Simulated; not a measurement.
# 4-layer 1T-ZrSSe (AA) in a perpendicular field

Aim: how the 4-layer 1T-ZrSSe (AA) screens a field along its normal, and what the field does to its bands. A positive field points along +c.

Main program and level: unnamed code; plane-wave DFT, PBE-D3(BJ), built-in PAW (set soft_1); PAW set soft_1.

## (1) The starting structure

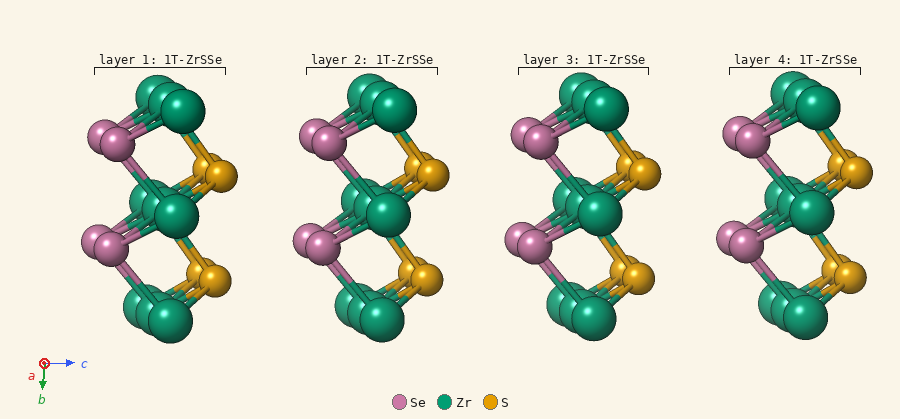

The cell as given, from the side, with the c axis across the page (selenium pink, zirconium teal, sulfur orange). 2×2×1 cells are drawn. Some periodic images of atoms are drawn too.

The cell holds 12 atoms: 4 Se, 4 Zr and 4 S. Its edges and angles: a = 3.740 Å, b = 3.740 Å, c = 75.759 Å, α = 90.0°, β = 90.0°, γ = 120.0°. Regions: layer 1: 1T-ZrSSe, 3 atoms (1 Se, 1 Zr and 1 S); layer 2: 1T-ZrSSe, 3 atoms (1 Se, 1 Zr and 1 S); layer 3: 1T-ZrSSe, 3 atoms (1 Se, 1 Zr and 1 S); layer 4: 1T-ZrSSe, 3 atoms (1 Se, 1 Zr and 1 S). Vacuum lies along c.

## (2) Relaxing the slab

The starting cell is a guess, so the in-plane lattice and the atoms are relaxed first, with the slab cut off from its images along the normal.

Input file input.yaml:

```yaml
crystal:
  lattice:
    - [3.74, 0.0, 0.0]
    - [-1.87, 3.2389350102, 0.0]
    - [0.0, 0.0, 75.7590311221]
  atoms:
    - { symbol: Se, position: [0.6666666667, 0.3333333333, 0.3524332295] }
    - { symbol: Zr, position: [0.0, 0.0, 0.375858565] }
    - { symbol: S, position: [0.3333333333, 0.6666666667, 0.3960221948] }
    - { symbol: Se, position: [0.6666666667, 0.3333333333, 0.4362814214] }
    - { symbol: Zr, position: [0.0, 0.0, 0.4597067569] }
    - { symbol: S, position: [0.3333333333, 0.6666666667, 0.4798703867] }
    - { symbol: Se, position: [0.6666666667, 0.3333333333, 0.5201296133] }
    - { symbol: Zr, position: [0.0, 0.0, 0.5435549488] }
    - { symbol: S, position: [0.3333333333, 0.6666666667, 0.5637185786] }
    - { symbol: Se, position: [0.6666666667, 0.3333333333, 0.6039778052] }
    - { symbol: Zr, position: [0.0, 0.0, 0.6274031407] }
    - { symbol: S, position: [0.3333333333, 0.6666666667, 0.6475667705] }
  periodic: [true, true, false]
kpoints:
  mp_grid: { grid: [12, 12, 1] }
hamiltonian:
  xc: pbe
  dispersion: d3bj
  pseudopotentials: { kind: paw, paw: { folder: soft_1 } }
scf:
  occupations: { method: fermi_dirac, width: 0.05 }
  convergence: { dr2_threshold: 1.0e-09 }
relax:
  f_tol: 0.004
  max_steps: 90
  cell: {}
output:
  write_potential: true
  write_density: true
  volumetric_format: npy
```

Started as:

```sh
dft run input.yaml --threads 4 --pin off --max-ram 8192MiB --backend cpu --events-out ev --progress --plain --runs-dir out
```

Numbers of over 12 decimals in the logs are rounded to 6 here.

The log of the run:

```text
Warning: relax.cell: scf.convergence.dr2_threshold = 1e-9 eV is looser than the 1.14601480122e-10 eV advised for a relaxation that steers and ends on the stress (1e-10 eV for each atom of the cell: 12, times the square of relax.cell.stress_2d_tol = 0.05 N/m over 32.4 Å (the atoms' height at the walk's start and 5 Å past either face), 1.545e-2 GPa, over a crystal's default 0.05). What an SCF threshold leaves in a stress goes as its square root, and in the free energy as the threshold itself, and one threshold admits the most on a small cell: [figures from the program's tests cut] Set scf.convergence.dr2_threshold to 1.14601480122e-10 eV or tighter. [rest of the remark cut]
Engine: dft, aarch64-unknown-linux-gnu
Pseudopotentials: kind: paw
Pseudopotential: Se, paw, valence charge 16, recommended cutoff 420 eV (normal), soft_1/Se.paw
Pseudopotential: Zr, paw, valence charge 12, recommended cutoff 420 eV (normal), soft_1/Zr.paw
Pseudopotential: S, paw, valence charge 6, recommended cutoff 420 eV (normal), soft_1/S.paw
Functional definition: PBE
  parameter kappa = 0.804
  parameter beta = 0.066725
  exchange = pbe_x(kappa = kappa, mu = beta*pi^2/3)
  correlation = pbe_c(beta = beta)
Crystal: 12 atoms, lattice volume = 917.716 Å³
Basis set: ecut = 420 eV, 18049 PW (Γ), exchange–correlation on 50×50×1024 points (8 copies of the dense FFT grid, shifted against one another)
Bands: 82, of which v1, the nominal top of the filled ones, is band 68 counted from 1 (67 counted from 0)
Symmetry: 6 space group operations
Space group: P3m1 (ITA 156), of the structure as read, at distance tolerance 9.7e-5 Å
k-points: 19 of 144 (time reversal used)
Non-local potential: Se, projectors of the file, l = 0: 2, l = 1: 2, l = 2: 3, l = 3: 1
Non-local potential: Zr, projectors of the file, l = 0: 3, l = 1: 2, l = 2: 2, l = 3: 1
Non-local potential: S, projectors of the file, l = 0: 2, l = 1: 2, l = 2: 1
PAW form: soft (Blöchl's): semilocal exchange-correlation on the pseudo side does not see the compensation charge
PAW one-centre angular grid: Se, 590 points (default); XC on 64 Gauss nodes
PAW one-centre angular grid: Zr, 590 points (default); XC on 64 Gauss nodes
PAW one-centre angular grid: S, 110 points (default); XC on 64 Gauss nodes
Initial density: superposition of atomic densities (neutral atoms: chi_scale 0, normalization atom)
Initial wavefunctions: pseudopotential atomic-orbital guess
Functional: x = pbe(κ = 0.804, μ = 0.219515), c = pbe(β = 0.066725)
SCF iter   1: F=—  HF=-42243.232889 eV  |F-HF|=—  |Δ(HF+E_count)|=         —  Δρ=2.52e-2  dr2=1.03e1  ethr=3.10e-3  ⟨swp⟩=10.0  Hψ=7933  notcnv=0  defer=6
preconditioner: auto → Resta (q_TF=auto, 1.985 Å⁻¹)  ε∞=2.6  [insulator: Δε(μ)=0.949 eV  Ē_g=7.749 eV  σ=0.050 eV  W_gap=1.00  n_scr=112 (ndim 8)  ℏωp=9.8 eV  f_vac=0.657  D(μ)=0.00/eV (n_scr^D=0)  ε∞_Penn≈2.6  vacuum switching on, ρ_ref=4.4e-3 e/Å³]
SCF iter   2: F=—  HF=-42241.026830 eV  |F-HF|=—  |Δ(HF+E_count)|=    2.21e0  Δρ=1.15e-2  dr2=3.02e0  ethr=3.10e-3  ⟨swp⟩=4.0  Hψ=3194  notcnv=0  defer=70
preconditioner: auto → LDOS  [metal: Δε(μ)=0.027 eV  Ē_g=6.817 eV  σ=0.050 eV  W_gap=0.14  n_scr=112 (ndim 8)  ℏωp=9.8 eV  f_vac=0.657  D(μ)=1.21/eV (n_scr^D=10)  β→1.0]
SCF iter   3: F=—  HF=-42241.288632 eV  |F-HF|=—  |Δ(HF+E_count)|=   2.62e-1  Δρ=9.12e-3  dr2=3.72e0  ethr=2.22e-3  ⟨swp⟩=4.8  Hψ=3176  notcnv=0  defer=72
SCF iter   4: F=—  HF=-42240.673255 eV  |F-HF|=—  |Δ(HF+E_count)|=   6.15e-1  Δρ=2.64e-3  dr2=1.43e-1  ethr=2.22e-3  ⟨swp⟩=4.1  Hψ=2883  notcnv=0  defer=56
SCF iter   5: F=—  HF=-42240.675111 eV  |F-HF|=—  |Δ(HF+E_count)|=   1.86e-3  Δρ=2.08e-3  dr2=2.89e-1  ethr=1.05e-4  ⟨swp⟩=4.1  Hψ=3438  notcnv=0  defer=56
SCF iter   6: F=—  HF=-42240.650009 eV  |F-HF|=—  |Δ(HF+E_count)|=   2.51e-2  Δρ=7.92e-4  dr2=5.66e-2  ethr=1.05e-4  ⟨swp⟩=3.6  Hψ=2761  notcnv=0  defer=56
SCF iter   7: F=—  HF=-42240.645581 eV  |F-HF|=—  |Δ(HF+E_count)|=   4.43e-3  Δρ=2.78e-4  dr2=5.41e-3  ethr=4.16e-5  ⟨swp⟩=2.4  Hψ=2256  notcnv=0  defer=55
SCF iter   8: F=—  HF=-42240.645055 eV  |F-HF|=—  |Δ(HF+E_count)|=   5.26e-4  Δρ=1.68e-4  dr2=7.03e-4  ethr=3.98e-6  ⟨swp⟩=2.7  Hψ=2389  notcnv=0  defer=51
SCF iter   9: F=—  HF=-42240.645100 eV  |F-HF|=—  |Δ(HF+E_count)|=   4.54e-5  Δρ=8.52e-5  dr2=2.77e-4  ethr=5.17e-7  ⟨swp⟩=3.1  Hψ=2586  notcnv=0  defer=51
SCF iter  10: F=—  HF=-42240.645105 eV  |F-HF|=—  |Δ(HF+E_count)|=   4.70e-6  Δρ=4.45e-5  dr2=7.08e-5  ethr=2.03e-7  ⟨swp⟩=2.5  Hψ=2147  notcnv=0  defer=51
SCF iter  11: F=—  HF=-42240.645037 eV  |F-HF|=—  |Δ(HF+E_count)|=   6.80e-5  Δρ=2.75e-5  dr2=9.28e-6  ethr=5.21e-8  ⟨swp⟩=2.8  Hψ=2403  notcnv=0  defer=51
SCF iter  12: F=—  HF=-42240.645354 eV  |F-HF|=—  |Δ(HF+E_count)|=   3.17e-4  Δρ=1.13e-5  dr2=4.66e-6  ethr=6.83e-9  ⟨swp⟩=3.2  Hψ=2764  notcnv=0  defer=51
SCF iter  13: F=—  HF=-42240.645355 eV  |F-HF|=—  |Δ(HF+E_count)|=   2.13e-7  Δρ=4.41e-6  dr2=5.28e-7  ethr=3.42e-9  ⟨swp⟩=2.6  Hψ=2153  notcnv=0  defer=51
SCF iter  14: F=—  HF=-42240.645355 eV  |F-HF|=—  |Δ(HF+E_count)|=   4.64e-8  Δρ=2.54e-6  dr2=1.72e-7  ethr=3.88e-10  ⟨swp⟩=3.0  Hψ=2558  notcnv=0  defer=51
SCF iter  15: F=—  HF=-42240.645355 eV  |F-HF|=—  |Δ(HF+E_count)|=   4.14e-8  Δρ=1.62e-6  dr2=5.86e-8  ethr=1.26e-10  ⟨swp⟩=3.0  Hψ=2358  notcnv=0  defer=51
SCF iter  16: F=—  HF=-42240.645355 eV  |F-HF|=—  |Δ(HF+E_count)|=   3.05e-8  Δρ=7.68e-7  dr2=7.32e-9  ethr=4.31e-11  ⟨swp⟩=2.7  Hψ=2335  notcnv=0  defer=51
SCF iter  17: F=—  HF=-42240.645355 eV  |F-HF|=—  |Δ(HF+E_count)|=   1.25e-8  Δρ=4.72e-7  dr2=1.43e-8  ethr=5.38e-12  ⟨swp⟩=3.1  Hψ=2802  notcnv=0  defer=51
SCF iter  18: F=—  HF=-42240.645355 eV  |F-HF|=—  |Δ(HF+E_count)|=  5.97e-10  Δρ=2.46e-7  dr2=1.26e-9  ethr=5.38e-12  ⟨swp⟩=2.4  Hψ=2045  notcnv=0  defer=51
SCF iter  19: F=-42240.645355 eV  HF=-42240.645355 eV  |F-HF|=1.05e-9  |Δ(HF+E_count)|=  4.58e-10  Δρ=1.21e-7  dr2=1.78e-10  ethr=1.00e-12  ⟨swp⟩=10.6  Hψ=10132  notcnv=0
SCF 1 converged in 19 iterations: F = -42240.645355 eV  dr2 = 1.78e-10
  greatest PAW one-centre occupation: 1.000 electrons in one spin orbital (limit 2), on the Se atom at site 6 (counted from 0), in its partial waves of l = 2
relax step   1: F+E_penalty+E_count = -42240.64535483 eV  Δ(F+E_penalty+E_count) = +0.000e0 eV  max|allowed force component| = 1.391e0 eV/Å  Δτ_max = 0.0000 Å  P = -15.696 N/m  Ω = 917.716 Å³  fix = [c, alpha, beta]  reactions: c -0.000 N/m  (19 SCF iters, accepted)
Crystal: 12 atoms, lattice volume = 894.741 Å³
[...]
relax step   8: F+E_penalty+E_count = -42241.59018126 eV  Δ(F+E_penalty+E_count) = -1.585e-3 eV  max|allowed force component| = 8.230e-3 eV/Å  Δτ_max = 0.0277 Å  P = +0.015 N/m  Ω = 893.277 Å³  energy of the carried Pulay correction = +3.782e-4 eV  fix = [c, alpha, beta]  reactions: c +0.000 N/m  (12 SCF iters, accepted)
relax step   9: F+E_penalty+E_count = -42241.59025924 eV  Δ(F+E_penalty+E_count) = -7.798e-5 eV  max|allowed force component| = 9.056e-3 eV/Å  Δτ_max = 0.0172 Å  P = -0.014 N/m  Ω = 893.038 Å³  energy of the carried Pulay correction = +3.819e-4 eV  fix = [c, alpha, beta]  reactions: c -0.000 N/m  (11 SCF iters, accepted)
relax step  10: F+E_penalty+E_count = -42241.59026598 eV  Δ(F+E_penalty+E_count) = -6.735e-6 eV  max|allowed force component| = 4.072e-3 eV/Å  Δτ_max = 0.0038 Å  P = +0.001 N/m  Ω = 893.145 Å³  energy of the carried Pulay correction = +3.802e-4 eV  fix = [c, alpha, beta]  reactions: c +0.000 N/m  (9 SCF iters, accepted)
relax step  11: F+E_penalty+E_count = -42241.59027113 eV  Δ(F+E_penalty+E_count) = -5.149e-6 eV  max|allowed force component| = 1.419e-4 eV/Å  Δτ_max = 0.0017 Å  P = -0.001 N/m  Ω = 893.117 Å³  energy of the carried Pulay correction = +3.807e-4 eV  fix = [c, alpha, beta]  reactions: c -0.000 N/m  (8 SCF iters, accepted)
Initial wavefunctions: pseudopotential atomic-orbital guess (no wavefunctions were taken with the density)
iter 1 solved again at ethr=7.74e-7 eV; its pass at ethr=3.10e-3 eV (dr2=1.05e-3 eV) is discarded
SCF iter   1: F=—  HF=-42241.589495 eV  |F-HF|=—  |Δ(HF+E_count)|=         —  Δρ=1.11e-5  dr2=4.76e-7  ethr=7.74e-7  ⟨swp⟩=5.7  Hψ=14800  notcnv=0
eigensolver tolerance schedule: the retry pair's looser diagonalisation over-reported the residual by 2210.60 of it (diagonalisation noise at 1.23 of the residual, at the tolerance the schedule requests for it); recorded, not acted on — ethr = c·dr2/N_el stays at c = 1.0e-1
SCF iter   2: F=—  HF=-42241.589823 eV  |F-HF|=—  |Δ(HF+E_count)|=   3.27e-4  Δρ=6.50e-6  dr2=4.59e-7  ethr=3.50e-10  ⟨swp⟩=5.7  Hψ=5303  notcnv=0
SCF iter   3: F=—  HF=-42241.589823 eV  |F-HF|=—  |Δ(HF+E_count)|=   2.84e-8  Δρ=3.90e-6  dr2=3.65e-8  ethr=3.37e-10  ⟨swp⟩=2.5  Hψ=2107  notcnv=0
SCF iter   4: F=—  HF=-42241.589823 eV  |F-HF|=—  |Δ(HF+E_count)|=   2.73e-8  Δρ=1.13e-6  dr2=9.63e-9  ethr=2.68e-11  ⟨swp⟩=3.0  Hψ=2780  notcnv=0
SCF iter   5: F=—  HF=-42241.589823 eV  |F-HF|=—  |Δ(HF+E_count)|=   3.49e-9  Δρ=4.56e-7  dr2=9.26e-9  ethr=7.08e-12  ⟨swp⟩=3.4  Hψ=2879  notcnv=0
SCF iter   6: F=—  HF=-42241.589823 eV  |F-HF|=—  |Δ(HF+E_count)|=  4.80e-10  Δρ=2.81e-7  dr2=1.46e-9  ethr=6.81e-12  ⟨swp⟩=2.4  Hψ=1915  notcnv=0
SCF iter   7: F=-42241.589823 eV  HF=-42241.589823 eV  |F-HF|=1.16e-9  |Δ(HF+E_count)|=  5.17e-10  Δρ=6.06e-8  dr2=1.36e-10  ethr=1.00e-12  ⟨swp⟩=17.4  Hψ=12252  notcnv=0
SCF 12 converged in 7 iterations: F = -42241.589823 eV  dr2 = 1.36e-10
relax step  12: F+E_penalty+E_count = -42241.58982270 eV  Δ(F+E_penalty+E_count) = +4.484e-4 eV  max|allowed force component| = 2.000e-4 eV/Å  Δτ_max = 0.0000 Å  P = +0.003 N/m  Ω = 893.117 Å³  fix = [c, alpha, beta]  reactions: c +0.000 N/m  stress off target by 3.31e-3 N/m on what of the cell is left free  SCF on the basis re-selected at this cell (its energy is not comparable with the rows above)  (7 SCF iters)
basis re-selected at this cell: Δ(F+E_penalty+E_count) = +4.484e-4 eV, ΔP = +0.004 N/m vs the last step (what re-selecting the basis moved, of the pressure what is left beyond the Pulay correction that the steps carried, after the strain that the cell walked since its last selection, with what the two solves' SCF thresholds leave and, on support functions, any second-order correction that the steps lacked; it is no m [...]
WARN: The output density's exchange-correlation potential varies sharply where the density is thin. Do not read a vacuum level from v_tot or v_xc, or from such a field of the output density. On a cell that repeats whose density bears no net charge and no dipole along the vacuum's axis use v_es (v_loc + v_h of the components); under efield.dipole_correction with no amplitude use v_es + v_field, which holds any externa [...]
SCF converged after 7 iterations
Free energy (F): -42241.589823 eV
Harris-Foulkes:  -42241.589823 eV  (|F-HF|=1.16e-9)
Internal energy: -42241.589392 eV  (E = F + TS)
E sigma→0 (E₀):  -42241.589607 eV
Entropy (-TS):   -0.000431 eV (-0.036 meV/atom)
Fermi energy:    -5.533081 eV
--- Per-component energies (eV) ---
  E_band       = -4019.232698
  E_kinetic    = 2131.313994
  E_local      = -1605228.214327  (includes V_loc(G=0)·N_el)
  E_nonlocal   = -988.621041
  E_hartree    = 801330.499579
  E_xc         = -1319.599659
  E_vxc        = -1429.396680  (∫ρ·V_xc dr)
  E_paw        = -22807.543213  (= ΣΔE_a)
  E_vpaw       = -1165.303506  (= ΣTr[D̂ρ^β])
  E_aug_tail   = -0.001583  (compensation charges beyond the density's cutoff)
  E_ewald      = 784644.786261
  E_disp       = -4.209402  (pairwise vdW)
  E_smearing   = -0.000431  (= −TS)
  E_closure    = -0.000000  (closes the sum)
  Σ components = -42241.589823   (vs F -42241.589823, Δ=0.00e0)
--- Forces (eV/Å), atoms counted from 1 ---
  atom   1  Se     0.00000000     0.00000000     0.00008288
  atom   2  Zr     0.00000000    -0.00000000     0.00012266
  atom   3  S      0.00000000    -0.00000000     0.00019977
  atom   4  Se     0.00000000     0.00000000    -0.00019190
  atom   5  Zr     0.00000000    -0.00000000    -0.00007689
  atom   6  S      0.00000000    -0.00000000     0.00005890
  atom   7  Se     0.00000000     0.00000000    -0.00011771
  atom   8  Zr    -0.00000000    -0.00000000    -0.00014207
  atom   9  S      0.00000000    -0.00000000     0.00001426
  atom  10  Se     0.00000000     0.00000000     0.00003789
  atom  11  Zr     0.00000000    -0.00000000    -0.00000847
  atom  12  S      0.00000000    -0.00000000     0.00001734
  max |Σ_I F_I| component: 3.34e-6 eV/Å
--- 2D stress c σ (N/m, compression-positive) ---
        0.003312       0.000000       0.000000
        0.000000       0.003312       0.000000
        0.000000       0.000000       0.000000
  P = ½ c Tr σ = 0.0033 N/m
--- Band table (eV; the first three rows and the last of 19) ---
  k-point 0: bands = [... 64 lower, -5.7871, -5.7871, -5.7439, -5.7439, -4.5723, -4.5723, -4.5549, -4.5549, ... 10 higher]
  k-point 1: bands = [... 64 lower, -6.1020, -6.0212, -5.9731, -5.9712, -4.5075, -4.4846, -4.4659, -4.4531, ... 10 higher]
  k-point 2: bands = [... 64 lower, -6.4066, -6.3539, -6.3524, -6.0818, -4.5975, -4.5885, -4.5776, -4.5639, ... 10 higher]
  k-point 18: bands = [... 64 lower, -7.8356, -7.8039, -7.6941, -7.5378, -3.7831, -3.7626, -3.7446, -3.7323, ... 10 higher]
  the weakly bound empty levels are not read free of the cell's end (no_gap_told)
--- Relaxed structure (11 steps of the walk, 11 accepted, 1 SCFs on fresh bases) ---
  F+E_penalty+E_count = -42241.58982270 eV   max|allowed force component| = 2.000e-4 eV/Å   (the final SCF, on the basis selected at the relaxed cell)
  cell:  # Å, volume = 893.1170 Å³
    - [3.689535, 0.0, 0]
    - [-1.844768, 3.195231, 0]
    - [0, 0, 75.7590311221]
  atoms:
    - { symbol: Se, position: [0.666667, 0.333333, 0.363111] }
    - { symbol: Zr, position: [2.3506559054155182e-17, 0, 0.384911] }
    - { symbol: S, position: [0.333333, 0.666667, 0.403457] }
    - { symbol: Se, position: [0.666667, 0.333333, 0.441024] }
    - { symbol: Zr, position: [7.896056185610293e-18, 0, 0.462747] }
    - { symbol: S, position: [0.333333, 0.666667, 0.481299] }
    - { symbol: Se, position: [0.666667, 0.333333, 0.518741] }
    - { symbol: Zr, position: [-8.029602810863197e-18, 0, 0.540463] }
    - { symbol: S, position: [0.333333, 0.666667, 0.559016] }
    - { symbol: Se, position: [0.666667, 0.333333, 0.596562] }
    - { symbol: Zr, position: [-2.362380659511368e-17, 0, 0.618306] }
    - { symbol: S, position: [0.333333, 0.666667, 0.636887] }
```

Run time: 12 min. Hardware: 4 threads of Arm Neoverse V1, shared host; peak memory 2.5 GiB.

Step by step:

```csv
step,energy less that of the first step (eV),largest force component (eV/Å),volume (Å³)
1,0.0000,1.3911,917.72
2,-0.6483,0.8055,894.74
3,-0.8585,0.0984,894.03
4,-0.8997,0.0686,890.24
5,-0.9343,0.0440,891.13
6,-0.9421,0.0396,893.69
7,-0.9432,0.0341,892.78
8,-0.9448,0.0082,893.28
9,-0.9449,0.0091,893.04
10,-0.9449,0.0041,893.14
11,-0.9449,0.0001,893.12
12*,-0.9445,0.0002,893.12
```

Relaxation steps marked * repeat the geometry before them on a plane-wave basis chosen anew for their cell, so energy and pressure can jump there.

Forces are held to the 6 operations that the run works with; a distortion that breaks them can't arise in this run.

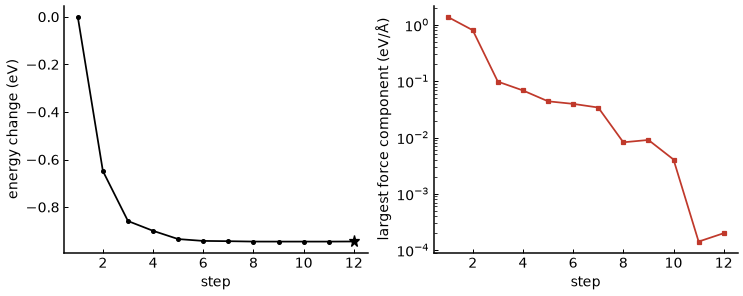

Energy and largest force along the relaxation. Stars mark steps on a basis chosen anew.

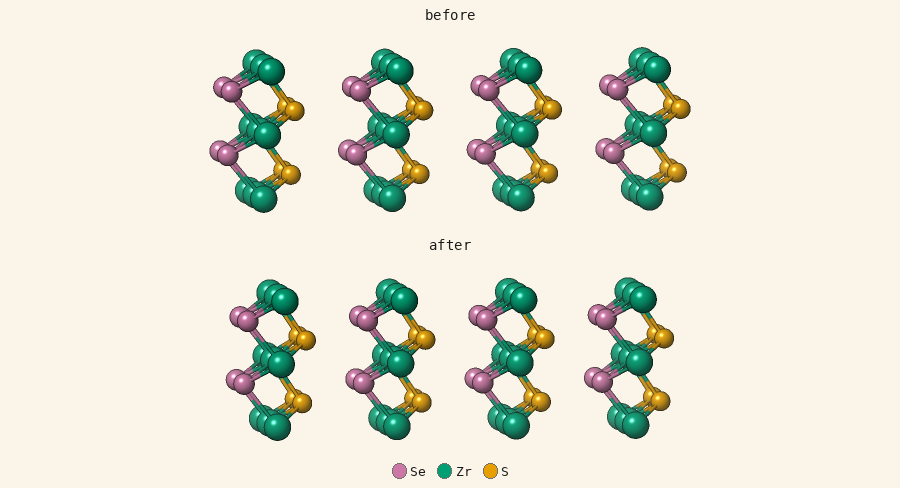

Before and after, at one scale.

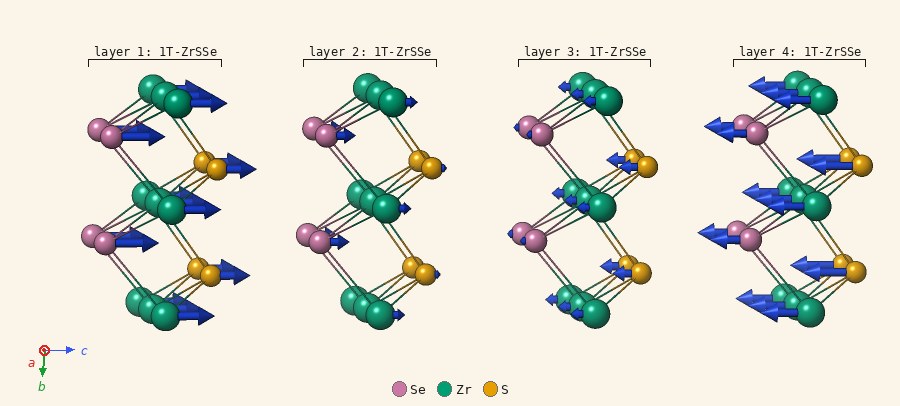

Displacements in the relaxation, exaggerated, measured against the changing cell; the longest in the cell stands for 0.81 Å. 2×2×1 cells are drawn. Some periodic images of atoms are drawn too.

```csv
cell as run,before,after,change
a (Å),3.740,3.690,-1.3 %
b (Å),3.740,3.690,-1.3 %
```

The atoms that moved most (Å, along periodic axes as changes of fractional coordinates times the final cell, across vacuum about the mean position):

```csv
atom,dx,dy,dz,length
S12,0.000,0.000,-0.809,0.809
Se1,0.000,0.000,0.809,0.809
Zr11,0.000,0.000,-0.689,0.689
Zr2,0.000,0.000,0.686,0.686
S3,0.000,0.000,0.563,0.563
Se10,0.000,0.000,-0.562,0.562
Se4,0.000,0.000,0.359,0.359
S9,0.000,0.000,-0.356,0.356
```

This step gave:

```
energy at zero smearing : -42241.5896 eV
```

The lattice constant a goes from 3.740 to 3.690 Å.

(Part 1 of 3 ends here.)

[Logs are printed without paths, hosts, clocks, repeated set-up lines and the standing remarks that a program may print on its own settings, such as how far it seeks lower states.]

[Hosts, paths, dates, database ids (printed as entryN), source tags and the programs' standing remarks are cut or masked in the printed files.]

[Maps of the electrostatic potential energy from the program leave out the sawtooth potential of an applied field or a dipole correction, so their vacuum need not be flat; planar profiles and work functions include it.]
